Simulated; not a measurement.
# Hf: geometry relaxation

- system: Hf (Fm-3m, 1 atom in the cell)
- method: DFT, PBE, PAW with the program's default frozen-core files, scalar-relativistic, no spin polarisation

The structure was built on a prototype by a generator; it need not be a known phase. It belongs to a series of runs on one base structure; here: cell relaxed at zero pressure.

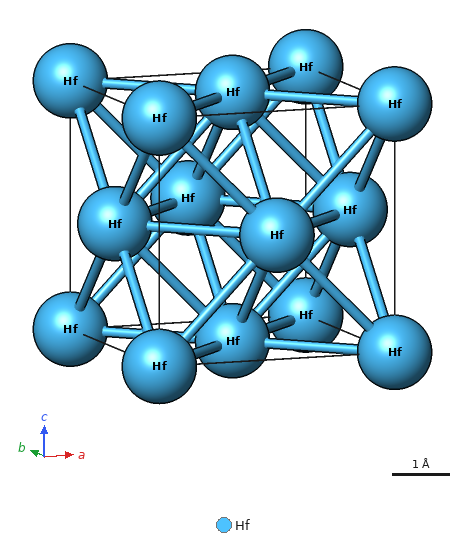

Figure 1. The input geometry (ball-and-stick view of the cell 4 times as large as that of the calculation, set on its symmetry axes, seen slightly off an axis). Near neighbours in the crystal (not all of them lie inside the picture): Hf has 12 Hf at 3.17 Å.

**Input**
```yaml
crystal:
  lattice:
    - [0.0, 2.2427254771, 2.2427254771]
    - [2.2427254771, 0.0, 2.2427254771]
    - [2.2427254771, 2.2427254771, 0.0]
  atoms:
    - { symbol: Hf, position: [0.0, 0.0, 0.0] }
kpoints:
  mp_grid: { grid: [15, 15, 15] }
scf:
  occupations: { method: fermi_dirac, width: 0.08 }
hamiltonian:
  xc: pbe
  pseudopotentials: { kind: paw }
output:
  forces: true
  stress: true
relax:
  f_tol: 0.005
  max_steps: 40
  cell: {}
```

Run as:
```bash
dft run input.yaml --threads 1 --pin off --max-ram 3584MiB --backend cpu --events-out ev --progress --plain --runs-dir out
```

**What the program printed**
```
Engine: dft, x86_64-unknown-linux-gnu
Pseudopotentials: kind: paw
Pseudopotential: Hf, paw, valence charge 26, recommended cutoff 420 eV (normal), Hf.paw
Functional definition: PBE
  parameter kappa = 0.804
  parameter beta = 0.06672455060314922
  exchange = pbe_x(kappa = kappa, mu = beta*pi^2/3)
  correlation = pbe_c(beta = beta)
Crystal: 1 atoms, lattice volume = 22.561 Å³
Basis set: ecut = 420 eV, 459 PW (Γ), exchange–correlation on 48×48×48 points (8 copies of the dense FFT grid, shifted against one another)
Bands: 17, of which v1, the nominal top of the filled ones, is band 13 counted from 1 (12 counted from 0)
Symmetry: 48 space group operations
Space group: Fm-3m (ITA 225), of the structure as read, at distance tolerance 2.8e-5 Å
k-points: 120 of 3375
Non-local potential: Hf, projectors of the file, l = 0: 3, l = 1: 2, l = 2: 2, l = 3: 3
PAW form: soft (Blöchl's): semilocal exchange-correlation on the pseudo side does not see the compensation charge
PAW one-centre angular grid: Hf, 590 points (default); XC on 64 Gauss nodes
Initial density: superposition of atomic densities (neutral atoms: chi_scale 0, normalization atom), corrected by the library's trained network
Initial wavefunctions: pseudopotential atomic-orbital guess
Functional: x = pbe(κ = 0.804, μ = 0.2195149727645171), c = pbe(β = 0.06672455060314922)
SCF iter   1: F=—  HF=-15721.307040 eV  |F-HF|=—  |Δ(HF+E_count)|=         —  Δρ=2.08e-3  dr2=4.86e-4  ethr=1.77e-3  ⟨swp⟩=4.8  Hψ=8657  notcnv=0
preconditioner: auto → none  [metal: Δε(μ)=0.012 eV  Ē_g=18.497 eV  σ=0.080 eV  W_gap=0.04  n_scr=8 (ndim 8)  ℏωp=38.3 eV  f_vac=0.000  D(μ)=1.42/eV (n_scr^D=14)  sad-step TF]
SCF iter   2: F=—  HF=-15721.307040 eV  |F-HF|=—  |Δ(HF+E_count)|=   6.90e-8  Δρ=1.31e-3  dr2=2.16e-4  ethr=1.87e-6  ⟨swp⟩=2.5  Hψ=4303  notcnv=0
SCF iter   3: F=—  HF=-15721.307128 eV  |F-HF|=—  |Δ(HF+E_count)|=   8.77e-5  Δρ=1.19e-4  dr2=1.53e-6  ethr=8.29e-7  ⟨swp⟩=2.0  Hψ=3460  notcnv=0
SCF iter   4: F=—  HF=-15721.307116 eV  |F-HF|=—  |Δ(HF+E_count)|=   1.22e-5  Δρ=1.02e-4  dr2=1.26e-6  ethr=5.88e-9  ⟨swp⟩=3.1  Hψ=4309  notcnv=0
iter 5 did not close the SCF: its close was put off for the readings that it lacked (scf_convergence_deferred on its scf_iter line)
SCF iter   5: F=-15721.307115 eV  HF=-15721.307115 eV  |F-HF|=7.82e-8  |Δ(HF+E_count)|=   3.33e-7  Δρ=2.96e-5  dr2=4.99e-8  ethr=4.83e-9  ⟨swp⟩=2.0  Hψ=3603  notcnv=0
SCF iter   6: F=—  HF=-15721.307115 eV  |F-HF|=—  |Δ(HF+E_count)|=   1.14e-7  Δρ=6.20e-6  dr2=5.00e-9  ethr=1.92e-10  ⟨swp⟩=3.2  Hψ=8691  notcnv=0
SCF iter   7: F=-15721.307115 eV  HF=-15721.307115 eV  |F-HF|=2.84e-10  |Δ(HF+E_count)|=   2.01e-8  Δρ=3.30e-7  dr2=5.57e-12  ethr=1.92e-11  ⟨swp⟩=4.4  Hψ=6656  notcnv=0
SCF 1 converged in 7 iterations: F = -15721.307115 eV  dr2 = 5.57e-12
  greatest PAW one-centre occupation: 0.998 electrons in one spin orbital (limit 2), on the Hf atom at site 0 (counted from 0), in its partial waves of l = 0
relax step   1: F+E_penalty+E_count = -15721.30711529 eV  Δ(F+E_penalty+E_count) = +0.000e0 eV  max|allowed force component| = 0.000e0 eV/Å  Δτ_max = 0.0000 Å  P = +0.054 GPa  Ω = 22.561 Å³  (7 SCF iters, dr2 threshold 1.00e-7 eV, accepted)
Crystal: 1 atoms, lattice volume = 22.586 Å³
Initial density: handed on by an earlier stage of this run
Initial wavefunctions: those handed on with the density
iter 1 solved again at ethr=1.65e-10 eV; its pass at ethr=3.10e-3 eV (dr2=4.30e-8 eV) is discarded
SCF iter   1: F=—  HF=-15721.307109 eV  |F-HF|=—  |Δ(HF+E_count)|=         —  Δρ=2.89e-5  dr2=6.39e-8  ethr=1.65e-10  ⟨swp⟩=3.1  Hψ=12086  notcnv=0
preconditioner: auto → none  [metal: Δε(μ)=0.012 eV  Ē_g=18.502 eV  σ=0.080 eV  W_gap=0.04  n_scr=8 (ndim 8)  ℏωp=38.3 eV  f_vac=0.000  D(μ)=1.42/eV (n_scr^D=14)]
SCF iter   2: F=—  HF=-15721.307108 eV  |F-HF|=—  |Δ(HF+E_count)|=   1.28e-6  Δρ=1.02e-5  dr2=1.39e-8  ethr=1.65e-10  ⟨swp⟩=2.0  Hψ=3595  notcnv=0
SCF iter   3: F=—  HF=-15721.307108 eV  |F-HF|=—  |Δ(HF+E_count)|=   1.28e-9  Δρ=4.74e-6  dr2=1.49e-9  ethr=2.75e-11  ⟨swp⟩=4.8  Hψ=7602  notcnv=0
SCF iter   4: F=-15721.307108 eV  HF=-15721.307108 eV  |F-HF|=3.82e-11  |Δ(HF+E_count)|=   1.21e-9  Δρ=1.26e-6  dr2=1.24e-10  ethr=5.73e-12  ⟨swp⟩=4.1  Hψ=7114  notcnv=0
SCF 2 converged in 4 iterations: F = -15721.307108 eV  dr2 = 1.24e-10
relax step   2: F+E_penalty+E_count = -15721.30710794 eV  Δ(F+E_penalty+E_count) = +7.351e-6 eV  max|allowed force component| = 0.000e0 eV/Å  Δτ_max = 0.0000 Å  P = -0.060 GPa  Ω = 22.586 Å³  energy of the carried Pulay correction = -6.871e-6 eV  (4 SCF iters, dr2 threshold 7.16e-9 eV, rejected (line search))
Crystal: 1 atoms, lattice volume = 22.573 Å³
iter 1 solved again at ethr=5.19e-11 eV; its pass at ethr=3.10e-3 eV (dr2=1.35e-8 eV) is discarded
SCF iter   1: F=—  HF=-15721.307115 eV  |F-HF|=—  |Δ(HF+E_count)|=         —  Δρ=1.62e-5  dr2=2.03e-8  ethr=5.19e-11  ⟨swp⟩=3.0  Hψ=12067  notcnv=0
SCF iter   2: F=—  HF=-15721.307114 eV  |F-HF|=—  |Δ(HF+E_count)|=   1.25e-6  Δρ=5.55e-6  dr2=3.78e-9  ethr=5.19e-11  ⟨swp⟩=2.0  Hψ=3595  notcnv=0
SCF iter   3: F=—  HF=-15721.307114 eV  |F-HF|=—  |Δ(HF+E_count)|=  6.77e-10  Δρ=2.47e-6  dr2=4.08e-10  ethr=1.45e-11  ⟨swp⟩=2.1  Hψ=3223  notcnv=0
SCF iter   4: F=—  HF=-15721.307114 eV  |F-HF|=—  |Δ(HF+E_count)|=  2.00e-10  Δρ=7.01e-7  dr2=3.63e-11  ethr=1.57e-12  ⟨swp⟩=2.0  Hψ=3596  notcnv=0
SCF iter   5: F=-15721.307114 eV  HF=-15721.307114 eV  |F-HF|=3.64e-12  |Δ(HF+E_count)|=  3.64e-12  Δρ=4.17e-8  dr2=3.53e-13  ethr=1.00e-12  ⟨swp⟩=5.4  Hψ=8986  notcnv=0
SCF 3 converged in 5 iterations: F = -15721.307114 eV  dr2 = 3.53e-13
relax step   3: F+E_penalty+E_count = -15721.30711401 eV  Δ(F+E_penalty+E_count) = +1.285e-6 eV  max|allowed force component| = 0.000e0 eV/Å  Δτ_max = 0.0000 Å  P = -0.000 GPa  Ω = 22.573 Å³  energy of the carried Pulay correction = -3.252e-6 eV  (5 SCF iters, accepted)
Initial wavefunctions: pseudopotential atomic-orbital guess (no wavefunctions were taken with the density)
iter 1 solved again at ethr=2.28e-9 eV; its pass at ethr=3.10e-3 eV (dr2=5.94e-7 eV) is discarded
SCF iter   1: F=—  HF=-15721.307119 eV  |F-HF|=—  |Δ(HF+E_count)|=         —  Δρ=8.88e-7  dr2=3.22e-11  ethr=2.28e-9  ⟨swp⟩=3.9  Hψ=15694  notcnv=0
preconditioner: auto → none  [metal: Δε(μ)=0.012 eV  Ē_g=18.503 eV  σ=0.080 eV  W_gap=0.04  n_scr=8 (ndim 8)  ℏωp=38.3 eV  f_vac=0.000  D(μ)=1.42/eV (n_scr^D=14)]
SCF iter   2: F=—  HF=-15721.307118 eV  |F-HF|=—  |Δ(HF+E_count)|=   1.24e-6  Δρ=4.24e-7  dr2=6.87e-12  ethr=1.00e-12  ⟨swp⟩=5.5  Hψ=12599  notcnv=0
SCF iter   3: F=-15721.307118 eV  HF=-15721.307118 eV  |F-HF|=9.09e-12  |Δ(HF+E_count)|=  9.09e-12  Δρ=1.41e-7  dr2=1.71e-12  ethr=1.00e-12  ⟨swp⟩=5.4  Hψ=8847  notcnv=0
SCF 4 converged in 3 iterations: F = -15721.307118 eV  dr2 = 1.71e-12
relax step   4: F+E_penalty+E_count = -15721.30711789 eV  Δ(F+E_penalty+E_count) = -3.880e-6 eV  max|allowed force component| = 0.000e0 eV/Å  Δτ_max = 0.0000 Å  P = -0.000 GPa  Ω = 22.573 Å³  stress off target by 4.11e-5 GPa  SCF on the basis re-selected at this cell (its energy is not comparable with the rows above)  (3 SCF iters)
```

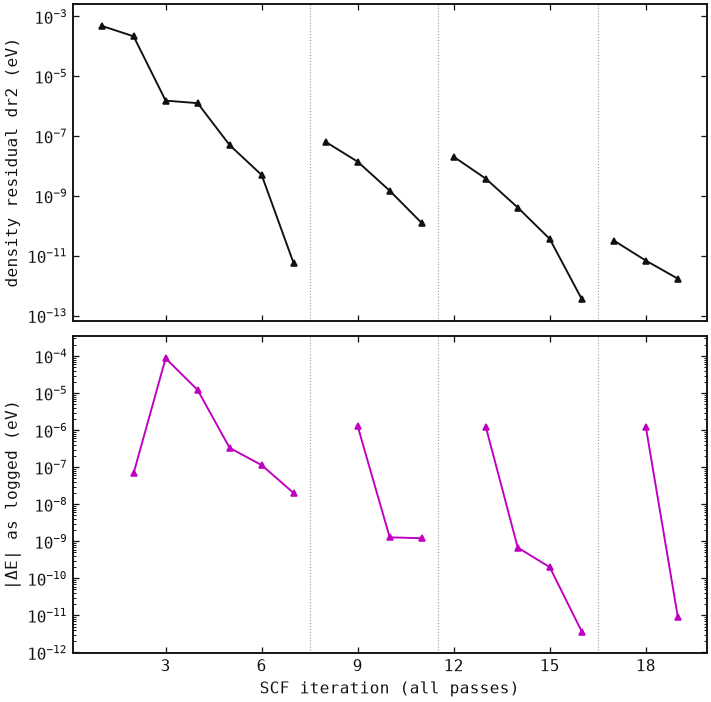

Figure 2. Convergence of the self-consistent field: density residual dr2 and size of the energy change against the SCF iteration. The dotted lines part the SCF passes of the relaxation: geometry steps, rejected trials and re-solves on a re-selected basis. The passes take 7, 4, 5 and 3 iterations.

```
basis re-selected at this cell: Δ(F+E_penalty+E_count) = -3.880e-6 eV, ΔP = -0.000 GPa vs the last step (what re-selecting the basis moved, of the pressure what is left beyond the Pulay correction that the steps carried, after the strain that the cell walked since its last selection, with what the two solves' SCF thresholds leave and, on support functions, any second-order correction that the steps lacked; it is no measure of the basis error at this ecutwfc). This SCF's stress stands 4.11e-5 GPa from its target on what of the cell is left free (relax.cell.stress_tol is 5.00e-2 GPa) and its largest allowed force component is 0.00e0 eV/Å (relax.f_tol is 5.00e-3 eV/Å): within both
SCF converged after 3 iterations
Free energy (F): -15721.307118 eV
Harris-Foulkes:  -15721.307118 eV  (|F-HF|=9.09e-12)
Internal energy: -15721.276692 eV  (E = F + TS)
E sigma→0 (E₀):  -15721.291905 eV
Entropy (-TS):   -0.030426 eV (-30.426 meV/atom)
Fermi energy:    19.536030 eV
--- Per-component energies (eV) ---
  E_band       = 31.054686
  E_kinetic    = 424.025408
  E_local      = -5093.550891  (includes V_loc(G=0)·N_el)
  E_nonlocal   = -1244.407054
  E_hartree    = 2394.442789
  E_xc         = -299.999037
  E_vxc        = -266.050302  (∫ρ·V_xc dr)
  E_paw        = -6927.705592  (= ΣΔE_a)
  E_vpaw       = 1422.152046  (= ΣTr[D̂ρ^β])
  E_aug_tail   = -0.000001  (compensation charges beyond the density's cutoff)
  E_ewald      = -4974.082315
  E_smearing   = -0.030426  (= −TS)
  E_closure    = -0.000000  (closes the sum)
  Σ components = -15721.307118   (vs F -15721.307118, Δ=0.00e0)
--- Forces (eV/Å), atoms counted from 1 ---
  atom   1  Hf     0.00000000    -0.00000000    -0.00000000
  max |Σ_I F_I| component: 4.73e-30 eV/Å
--- Stress (GPa, compression-positive) ---
       -0.000041      -0.000000      -0.000000
       -0.000000      -0.000041       0.000000
       -0.000000      -0.000000      -0.000041
  P = ⅓ Tr σ = -0.0000 GPa (-0.000 kbar)
--- Relaxed structure (3 steps of the walk, 2 accepted, 1 SCFs on fresh bases) ---
  F+E_penalty+E_count = -15721.30711789 eV   max|allowed force component| = 0.000e0 eV/Å   (the final SCF, on the basis selected at the relaxed cell)
  cell:  # Å, volume = 22.5728 Å³
    - [-7.643058049343385e-35, 2.2431164059626942, 2.2431164059626942]
    - [2.2431164059626942, -1.2738430082238974e-35, 2.2431164059626942]
    - [2.2431164059626942, 2.2431164059626942, -3.8215290246716924e-35]
  atoms:
    - { symbol: Hf, position: [0.0, 0.0, 0.0] }
```

**Trajectory as extended XYZ (Å, eV, eV/Å), 4 frames, from step=1 to step=4**
```
1
Lattice="0.0000 2.2427 2.2427 2.2427 0.0000 2.2427 2.2427 2.2427 0.0000" Properties=species:S:1:pos:R:3:forces:R:3 step=1 energy=-15721.30711 pressure_GPa=0.05
Hf    0.0000    0.0000    0.0000    0.0000   0.0000   0.0000
1
Lattice="0.0000 2.2436 2.2436 2.2436 0.0000 2.2436 2.2436 2.2436 0.0000" Properties=species:S:1:pos:R:3:forces:R:3 step=2 energy=-15721.30711 pressure_GPa=-0.06 accepted=F
Hf    0.0000    0.0000    0.0000    0.0000   0.0000   0.0000
1
Lattice="0.0000 2.2431 2.2431 2.2431 0.0000 2.2431 2.2431 2.2431 0.0000" Properties=species:S:1:pos:R:3:forces:R:3 step=3 energy=-15721.30711 pressure_GPa=-0.00
Hf    0.0000    0.0000    0.0000    0.0000   0.0000   0.0000
1
Lattice="0.0000 2.2431 2.2431 2.2431 0.0000 2.2431 2.2431 2.2431 0.0000" Properties=species:S:1:pos:R:3:forces:R:3 step=4 energy=-15721.30712 pressure_GPa=-0.00
Hf    0.0000    0.0000    0.0000    0.0000   0.0000   0.0000
```

**Key numbers**

```tsv
quantity	value
outcome	converged
space group (tolerance 0.01 Å)	Fm-3m (225)
electrons treated	26
free energy	−15721.3071 eV
Fermi energy	19.536 eV
pressure	0.00 GPa
final volume	22.57 Å³
largest force (length of the vector) at the end	under 0.001 eV/Å
final cell	a = 3.172 Å, b = 3.172 Å, c = 3.172 Å, α = 60.00°, β = 60.00°, γ = 60.00°
hardware	1 thread of Intel Xeon (Granite Rapids), 64 GiB of memory available, shared host
wall time	5 s
peak memory	0.39 GiB
```

**Remarks**

Spin–orbit coupling is left out, which matters for Hf.
